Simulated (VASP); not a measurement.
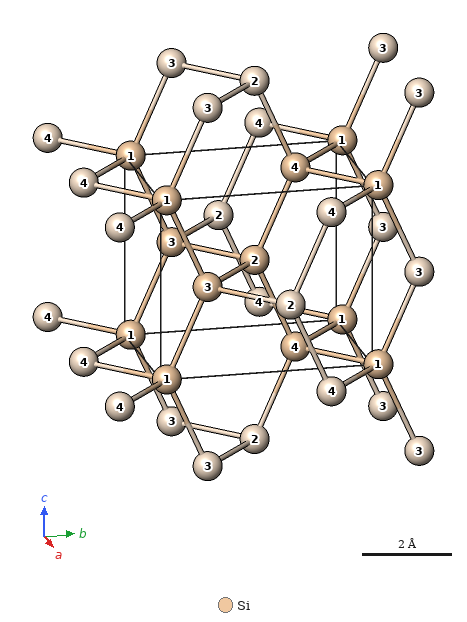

*The structure (ball-and-stick view of the cell of the calculation, seen slightly off an axis; neighbours outside the cell are drawn fainter; atoms are numbered from 1 in the order of the input). An atom can appear more than once, as a periodic image.*

Near neighbours in the periodic cell (some may lie outside the picture): Si has 4 Si at 2.29 to 2.31 Å.

**Potential calculation, with input and output: Si**

The run: potential calculation of Si (4 atoms in the cell). Method and program: Kohn-Sham DFT of a periodic cell, LDA, VASP PAW LDA potentials, recommended, no spin polarisation (VASP 6.6.1).

The structure was built on a prototype by a generator; it need not be a known phase.

OSZICAR:
```
N       E                     dE             d eps       ncg     rms          rms(c)
DAV:   1     0.111366654188E+02    0.11137E+02   -0.36560E+03   192   0.542E+02
DAV:   2    -0.219584886152E+02   -0.33095E+02   -0.30336E+02   272   0.104E+02
DAV:   3    -0.233913477008E+02   -0.14329E+01   -0.14103E+01   248   0.200E+01
DAV:   4    -0.234099886901E+02   -0.18641E-01   -0.18626E-01   216   0.289E+00
DAV:   5    -0.234103431085E+02   -0.35442E-03   -0.35406E-03   248   0.318E-01    0.891E+00
RMM:   6    -0.230177356227E+02    0.39261E+00   -0.22517E-01   192   0.246E+00    0.535E+00
RMM:   7    -0.228690019750E+02    0.14873E+00   -0.50191E-01   219   0.360E+00    0.448E-01
RMM:   8    -0.228679741650E+02    0.10278E-02   -0.48687E-02   195   0.149E+00    0.194E-01
RMM:   9    -0.228677322552E+02    0.24191E-03   -0.12749E-02   213   0.677E-01    0.145E-01
RMM:  10    -0.228680797491E+02   -0.34749E-03   -0.28241E-03   218   0.331E-01    0.250E-01
RMM:  11    -0.228677874973E+02    0.29225E-03   -0.50192E-04   203   0.151E-01    0.121E-01
RMM:  12    -0.228677888570E+02   -0.13597E-05   -0.61172E-05   219   0.562E-02    0.850E-02
RMM:  13    -0.228677893050E+02   -0.44806E-06   -0.15261E-05   213   0.230E-02    0.819E-02
RMM:  14    -0.228677869462E+02    0.23588E-05   -0.35634E-06   163   0.110E-02    0.789E-02
RMM:  15    -0.228677901592E+02   -0.32130E-05   -0.60132E-06   202   0.137E-02    0.302E-02
RMM:  16    -0.228677866815E+02    0.34778E-05   -0.12933E-06   120   0.697E-03    0.126E-02
RMM:  17    -0.228677844855E+02    0.21959E-05   -0.15554E-06   128   0.642E-03    0.127E-02
RMM:  18    -0.228677833163E+02    0.11692E-05   -0.17526E-06   129   0.668E-03    0.152E-02
RMM:  19    -0.228677829562E+02    0.36008E-06   -0.11076E-06   116   0.587E-03
   1 F= -.22867783E+02 E0= -.22867783E+02  d E =-.513889E-15
```

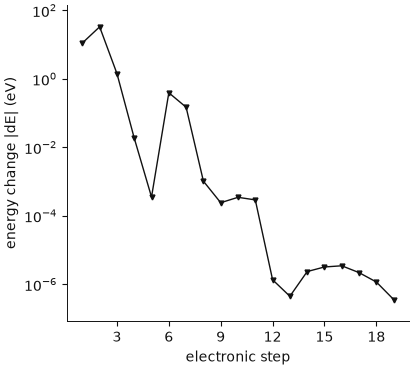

*Convergence of the self-consistent field: energy change |dE| against the electronic step.*

It takes 19 electronic steps. The density is held fixed in the first few steps, and dE rises again when its update begins.

Parts of OUTCAR:
```
SYSTEM = Si
   PREC = Accurate
   ENCUT = 220
   EDIFF = 1E-6
   ISMEAR = 0
   LREAL = .False.
   LASPH = .True.
   NELM = 80
   ISIF = 2

 ion  position               nearest neighbor table
   1  0.000  0.029  0.000-   4 2.29   4 2.29   3 2.31   3 2.31
   2  0.500  0.529  0.500-   3 2.29   3 2.29   4 2.31   4 2.31
   3  0.000  0.221  0.500-   2 2.29   2 2.29   1 2.31   1 2.31
   4  0.500  0.721  0.000-   1 2.29   1 2.29   2 2.31   2 2.31

  LATTYP: Found a simple orthorhombic cell.
 ALAT       =     3.4640085065
 B/A-ratio  =     1.2193709957
 C/A-ratio  =     1.4142135624

  Lattice vectors:

 A1 = (  -3.4640085065,   0.0000000000,   0.0000000000)
 A2 = (   0.0000000000,   0.0000000000,   4.2239115017)
 A3 = (   0.0000000000,   4.8988478100,   0.0000000000)

Analysis of symmetry for initial positions (statically):
=====================================================================
 Subroutine PRICEL returns following result:

  LATTYP: Found a body centered orthorhombic cell.
 ALAT       =     3.4640085065
 B/A-ratio  =     1.2193709957
 C/A-ratio  =     1.4142135624

  Lattice vectors:

 A1 = (   1.7320042532,   2.4494239050,   2.1119557508)
 A2 = (  -1.7320042532,   2.4494239050,  -2.1119557508)
 A3 = (  -1.7320042532,  -2.4494239050,   2.1119557508)

   2 primitive cells build up your supercell.

 Routine SETGRP: Setting up the symmetry group for a
 simple orthorhombic supercell.

 Subroutine GETGRP returns: Found  8 space group operations
 (whereof  4 operations were pure point group operations)
 out of a pool of  8 trial point group operations.

The static configuration has the point symmetry C_2v.
 The point group associated with its full space group is D_2h.

Analysis of symmetry for dynamics (positions and initial velocities):
=====================================================================
 Subroutine PRICEL returns following result:

  LATTYP: Found a body centered orthorhombic cell.
 ALAT       =     3.4640085065
 B/A-ratio  =     1.2193709957
 C/A-ratio  =     1.4142135624

  Lattice vectors:

 A1 = (   1.7320042532,   2.4494239050,   2.1119557508)
 A2 = (  -1.7320042532,   2.4494239050,  -2.1119557508)
 A3 = (  -1.7320042532,  -2.4494239050,   2.1119557508)

   2 primitive cells build up your supercell.

 Routine SETGRP: Setting up the symmetry group for a
 simple orthorhombic supercell.

 Subroutine GETGRP returns: Found  8 space group operations
 (whereof  4 operations were pure point group operations)
 out of a pool of  8 trial point group operations.

The dynamic configuration has the point symmetry C_2v.
 The point group associated with its full space group is D_2h.

 Subroutine INISYM returns: Found  8 space group operations
 (whereof  4 operations are pure point group operations),
 and found     2 'primitive' translations

----------------------------------------------------------------------------------------

                                     Primitive cell

  volume of cell :      35.8392

  direct lattice vectors                    reciprocal lattice vectors
     1.732004253  2.449423905  2.111955751     0.000000000  0.204129632  0.236747384
    -1.732004253  2.449423905 -2.111955751    -0.288682894  0.204129632  0.000000000
    -1.732004253 -2.449423905  2.111955751    -0.288682894  0.000000000  0.236747384

  length of vectors
     3.668769997  3.668769997  3.668769997     0.312599153  0.353562894  0.373345868

  position of ions in fractional coordinates (direct lattice)
     0.028522377  0.028522377  0.000000000
     0.721477623  0.221477623  0.500000000

  ion indices of the primitive-cell ions
   primitive index   ion index
                 1           1
                 2           3

----------------------------------------------------------------------------------------

 KPOINTS: Automatic mesh

Automatic generation of k-mesh.
 Grid dimensions read from file:
 generate k-points for:    3    2    3

 Generating k-lattice:

  Cartesian coordinates                     Fractional coordinates (reciprocal lattice)
     0.096227631  0.000000000  0.000000000     0.333333333  0.000000000  0.000000000
     0.000000000  0.102064816  0.000000000     0.000000000  0.500000000  0.000000000
     0.000000000  0.000000000  0.078915795     0.000000000  0.000000000  0.333333333

  Length of vectors
     0.096227631  0.102064816  0.078915795

  Shift w.r.t. Gamma in fractional coordinates (k-lattice)
     0.000000000  0.000000000  0.000000000

 Subroutine IBZKPT returns following result:
 ===========================================

 Found      8 irreducible k-points:

 Following reciprocal coordinates:
            Coordinates               Weight
  0.000000  0.000000  0.000000      1.000000
  0.333333  0.000000  0.000000      2.000000
  0.000000  0.500000  0.000000      1.000000
  0.333333  0.500000  0.000000      2.000000
  0.000000  0.000000  0.333333      2.000000
  0.333333  0.000000  0.333333      4.000000
  0.000000  0.500000  0.333333      2.000000
  0.333333  0.500000  0.333333      4.000000
   k-points           NKPTS =      8   k-points in BZ     NKDIM =      8   number of bands    NBANDS=     12
   number of dos      NEDOS =    301   number of ions     NIONS =      4
   total plane-waves  NPLWV =   8640
   dimension x,y,z NGX =    18 NGY =   24 NGZ =   20
   dimension x,y,z NGXF=    36 NGYF=   48 NGZF=   40
   ions per type =               4
   NGX,Y,Z   is equivalent  to a cutoff of   8.64,  8.14,  7.87 a.u.
   NGXF,Y,Z  is equivalent  to a cutoff of  17.28, 16.29, 15.74 a.u.
 SYSTEM =  Si
   PREC   = accura    normal or accurate (medium, high low for compatibility)
   ISTART =      0    job   : 0-new  1-cont  2-samecut
   ICHARG =      2    charge: 1-file 2-atom 10-const
   ISPIN  =      1    spin polarized calculation?
   LNONCOLLINEAR =      F non collinear calculations
   LSORBIT =      F    spin-orbit coupling
   LASPH  =      T    aspherical Exc in radial PAW
   ENCUT  =  220.0 eV  16.17 Ry    4.02 a.u.   4.19  5.92  5.11*2*pi/ulx,y,z
   NELM   =     80;   NELMIN=  2; NELMDL= -5     # of ELM steps
   EDIFF  = 0.1E-05   stopping-criterion for ELM
   LREAL  =      F    real-space projection
   EDIFFG = 0.1E-04   stopping-criterion for IOM
   NSW    =      0    number of steps for IOM
   IBRION =     -1    ionic relax: 0-MD 1-quasi-New 2-CG
   NFREE  =      0    steps in history (QN), initial steepest desc. (CG)
   ISIF   =      2    stress and relaxation
   ISYM   =      2    0-nonsym 1-usesym 2-fastsym
   POTIM  = 0.5000    time-step for ionic-motion
   TEBEG  =    0.0;   TEEND  =   0.0 temperature during run
   PSTRESS=    0.0 pullay stress
   NELECT =      16.0000    total number of electrons
   NUPDOWN=      -1.0000    fix difference up-down
   EMIN   =  10.00;   EMAX   =-10.00  energy-range for DOS
   EFERMI =   0.00;   METHOD = LEGACY
   ISMEAR =     0;   SIGMA  =   0.02  broadening in eV -4-tet -1-fermi 0-gaus
   EFERMI_NEDOS =   21; number of points for ismear=-14 and -15
   IALGO  =     68    algorithm
   IMIX   =      4    mixing-type and parameters
     AMIX     =   0.40;   BMIX     =  1.00
     AMIX_MAG =   1.60;   BMIX_MAG =  1.00
  volume/ion in A,a.u.               =      17.92       120.93
  Fermi-wavevector in a.u.,A,eV,Ry     =   0.993083  1.876655 13.418257  0.986214
  Thomas-Fermi vector in A             =   2.124940
   LORBIT       =      0    0 simple, 1 ext, 2 COOP (PROOUT), +10 PAW based schemes
   GGA     = CA    functional components
   LHFCALC =     F    Hartree Fock is set to
   AEXX    =    0.0000 exact exchange contribution
   IVDW    =     0    specifies the selected vdW correction
   LEPSILON=     F    determine dielectric tensor
   LRPA    =     F    only Hartree local field effects (RPA)
 non-spin polarized calculation
 RMM-DIIS sequential band-by-band and
 Gauss-broadening in eV      SIGMA  =   0.02
  energy-cutoff  :      220.00
  volume of cell :       71.68
 maximum number of plane-waves:       538
 NGX is ok and might be reduce to    18
   NGX =  9   NGY = 11   NGZ = 11

 number of electron      15.9999982 magnetization

 Free energy of the ion-electron system (eV)
  ---------------------------------------------------
  ext. energy  EPLUGINS =         0.00000000
  ---------------------------------------------------
  free energy    TOTEN  =       -22.86778296 eV

  energy without entropy =      -22.86778296  energy(sigma->0) =      -22.86778296

 E-fermi :   7.1890     XC(G=0): -10.1059     alpha+bet :-13.5051

 val. band max:        7.0835139642   @ k =   0.0000   0.0000   0.0000
 cond. band min:       7.3370819245   @ k =   0.0000   0.0000   0.3333
 fundamental gap:      0.2535679603
 Fermi energy:         7.1890218119

 k-point     1 :       0.0000    0.0000    0.0000
  band No.  band energies     occupation
      1      -5.7400      2.00000
      2      -1.0354      2.00000
      3      -0.4937      2.00000
      4       2.1302      2.00000
      5       5.0615      2.00000
      6       5.2028      2.00000
      7       5.8347      2.00000
      8       7.0835      2.00000
      9       8.3389      0.00000
     10       8.3392      0.00000
     11       8.6374      0.00000
     12       9.0756      0.00000

 k-point     2 :       0.3333    0.0000    0.0000
  band No.  band energies     occupation
      1      -4.5113      2.00000
      2      -1.3947      2.00000
      3       0.2385      2.00000
      4       2.5684      2.00000
      5       3.1392      2.00000
      6       3.9409      2.00000
      7       5.1703      2.00000
      8       5.2544      2.00000
      9       6.3764      2.00000
     10       8.6845      0.00000
     11      10.2197      0.00000
     12      10.3432      0.00000

 k-point     3 :       0.0000    0.5000    0.0000
  band No.  band energies     occupation
      1      -4.4045      2.00000
      2      -4.4045      2.00000
      3       3.3693      2.00000
      4       3.3693      2.00000
      5       3.4007      2.00000
      6       3.4007      2.00000
      7       6.2002      2.00000
      8       6.2002      2.00000
      9       7.4513      0.00000
     10       7.4513      0.00000
     11      10.8512      0.00000
     12      10.8512      0.00000

 k-point     4 :       0.3333    0.5000    0.0000
  band No.  band energies     occupation
      1      -3.2995      2.00000
      2      -3.2995      2.00000
      3       1.1128      2.00000
      4       1.1128      2.00000
      5       4.1054      2.00000
      6       4.1054      2.00000
      7       5.0356      2.00000
      8       5.0356      2.00000
      9       8.0769      0.00000
     10       8.0769      0.00000
     11      10.1395      0.00000
     12      10.1395      0.00000

 k-point     5 :       0.0000    0.0000    0.3333
  band No.  band energies     occupation
      1      -4.9266      2.00000
      2      -2.7135      2.00000
      3       0.3639      2.00000
      4       2.1113      2.00000
      5       2.8572      2.00000
      6       4.2792      2.00000
      7       5.7165      2.00000
      8       7.3371      0.00000
      9       9.2254      0.00000
     10       9.3583      0.00000
     11      10.6675      0.00000
     12      11.6733      0.00000

 k-point     6 :       0.3333    0.0000    0.3333
  band No.  band energies     occupation
      1      -3.6989      2.00000
      2      -1.4787      2.00000
      3      -0.5630      2.00000
      4       1.7874      2.00000
      5       3.1515      2.00000
      6       3.2494      2.00000
      7       4.6311      2.00000
      8       4.7442      2.00000
      9       7.8514      0.00000
     10       8.8761      0.00000
     11       9.4337      0.00000
     12      10.1171      0.00000

 k-point     7 :       0.0000    0.5000    0.3333
  band No.  band energies     occupation
      1      -3.7752      2.00000
      2      -3.7752      2.00000
      3      -0.1694      2.00000
      4      -0.1694      2.00000
      5       6.1113      2.00000
      6       6.1113      2.00000
      7       6.5752      2.00000
      8       6.5752      2.00000
      9       9.7438      0.00000
     10       9.7438      0.00000
     11      10.8823      0.00000
     12      10.8823      0.00000

 k-point     8 :       0.3333    0.5000    0.3333
  band No.  band energies     occupation
      1      -2.6308      2.00000
      2      -2.6308      2.00000
      3       0.4146      2.00000
      4       0.4146      2.00000
      5       2.3859      2.00000
      6       2.3859      2.00000
      7       4.8049      2.00000
      8       4.8049      2.00000
      9       9.9413      0.00000
     10       9.9413      0.00000
     11      11.6738      0.00000
     12      11.6738      0.00000

------------------------ aborting loop because EDIFF is reached ----------------------------------------

  FORCE on cell =-STRESS in cart. coord.  units (eV):
  Direction    XX          YY          ZZ          XY          YZ          ZX
  --------------------------------------------------------------------------------------
  -------------------------------------------------------------------------------------
  Total        5.4861610      2.1429210     -0.0204286      0.0000000      0.0000000      0.0000000
  in kB      122.6285012     47.8992854     -0.4566271      0.0000000      0.0000000      0.0000000
  external PRESSURE =      56.6903865 kB  Pullay stress =       0.0000000 kB

 VOLUME and BASIS-vectors are now :
 -----------------------------------------------------------------------------
  energy-cutoff  :      220.00
  volume of cell :       71.68
      direct lattice vectors                 reciprocal lattice vectors
     3.464008506  0.000000000  0.000000000     0.288682894  0.000000000  0.000000000
     0.000000000  4.898847810  0.000000000     0.000000000  0.204129632  0.000000000
     0.000000000  0.000000000  4.223911502     0.000000000  0.000000000  0.236747384

 POSITION                                       TOTAL-FORCE (eV/Angst)
 -----------------------------------------------------------------------------------
      0.00000      0.13973      0.00000        -0.000000      0.001886     -0.000000
      1.73200      2.58915      2.11196        -0.000000      0.001886     -0.000000
      0.00000      1.08499      2.11196        -0.000000     -0.001886      0.000000
      1.73200      3.53441      0.00000         0.000000     -0.001886      0.000000
 -----------------------------------------------------------------------------------
    total drift:                               -0.000000      0.000000      0.000000

  FREE ENERGIE OF THE ION-ELECTRON SYSTEM (eV)
  ---------------------------------------------------
  free  energy   TOTEN  =       -22.8677829562 eV

  energy  without entropy=      -22.8677829562  energy(sigma->0) =      -22.86778296
```

CONTCAR:
```
Si
   1.00000000000000
     3.4640085064999999    0.0000000000000000    0.0000000000000000
     0.0000000000000000    4.8988478100000004    0.0000000000000000
     0.0000000000000000    0.0000000000000000    4.2239115017000000
  Si
     4
Direct
     0.0000000000000000    0.0285223765499651    0.0000000000000000
     0.5000000000000000    0.5285223765499651    0.5000000000000000
     0.0000000000000000    0.2214776234500349    0.5000000000000000
     0.5000000000000000    0.7214776234500349    0.0000000000000000

  0.00000000E+00  0.00000000E+00  0.00000000E+00
  0.00000000E+00  0.00000000E+00  0.00000000E+00
  0.00000000E+00  0.00000000E+00  0.00000000E+00
  0.00000000E+00  0.00000000E+00  0.00000000E+00
```

The run was set up as follows.

INCAR:
```
SYSTEM = Si
PREC = Accurate
ENCUT = 220
EDIFF = 1E-6
ISMEAR = 0
SIGMA = 0.02
LREAL = .False.
LASPH = .True.
NELM = 80
ALGO = Fast
ISIF = 2
LWAVE = .False.
LCHARG = .True.
LVHAR = .True.
```

KPOINTS:
```
Automatic mesh
0
Gamma
  3 2 3
  0 0 0
```

POSCAR:
```
Si                                      
1.0
    3.4640085065      0.0000000000      0.0000000000
    0.0000000000      4.8988478100      0.0000000000
    0.0000000000      0.0000000000      4.2239115017
  Si            
     4
Direct
     0.0000000000000000    0.0285223765499636    1.0000000000000000
     0.5000000000000000    0.5285223765499636    0.5000000000000000
     0.0000000000000000    0.2214776234500364    0.5000000000000000
     0.5000000000000000    0.7214776234500364    0.0000000000000000
```

Run as:
```bash
cat potpaw_LDA.64/Si/POTCAR > POTCAR
mpirun -np 1 vasp_std > vasp.out
```

Key numbers:

| quantity | value |
| --- | --- |
| outcome | converged |
| space group (tolerance 0.01 Å) | Imma (74) |
| electrons treated | 16 |
| free energy | −22.8678 eV |
| gap on the k-point mesh | none (metallic) |
| pressure | 5.67 GPa |
| largest force (length of the vector) | 0.002 eV/Å |
| hardware | 1 thread of Intel Xeon @ 2.50GHz (Skylake/Cascade Lake), 144 GiB of memory available, shared host |
| wall time | 3.2 s |
| peak memory | 0.11 GiB |

Remarks:

The k-point mesh is coarse for a cell of this size, so the results may not be converged.
